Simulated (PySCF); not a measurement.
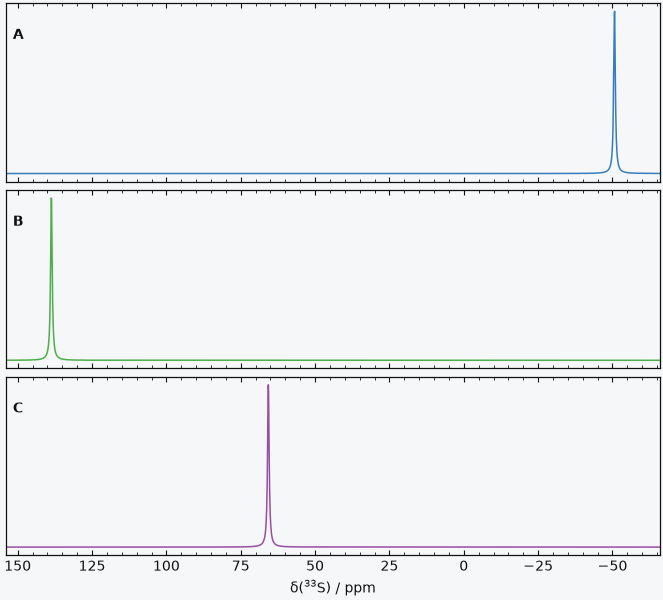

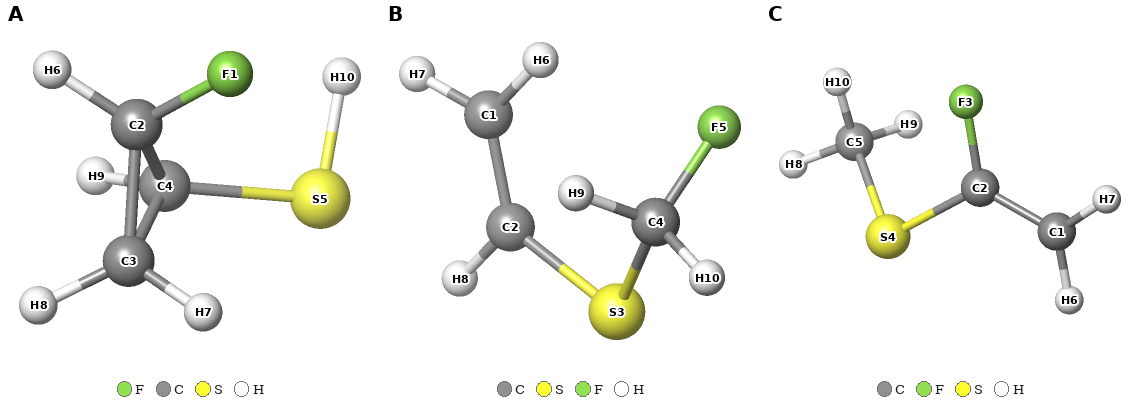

Related molecules: A is C₃H₅FS, SMILES F[C@@H]1C[C@@H]1S; B is C₃H₅FS, SMILES C=CSCF; C is C₃H₅FS, SMILES C=C(F)SC. GIAO ³³S shifts against CS₂, WP04/pcSseg-2 with PySCF 2.14.0, at a PBE0-D3(BJ)/def2-SVP geometry (no frequency check); fully decoupled, line heights follow the number of nuclei within a panel, widths are arbitrary (no quadrupolar broadening); values of one conformer, averaged over nuclei that symmetry or rotation about single bonds exchange, these motions taken as fast; other conformers aren't averaged in.

### How does the ³³S shift respond?

From A (−50.7 ppm) to B (138.7 ppm) the nucleus is deshielded by 189.4 ppm. From A (−50.7 ppm) to C (65.7 ppm) the nucleus is deshielded by 116.4 ppm.

Cost: 3 timed runs behind this (WP04/pcSseg-2 NMR shielding; inputs of 10 atoms) took 20 to 23 s of wall time each, on one thread (processor not recorded).
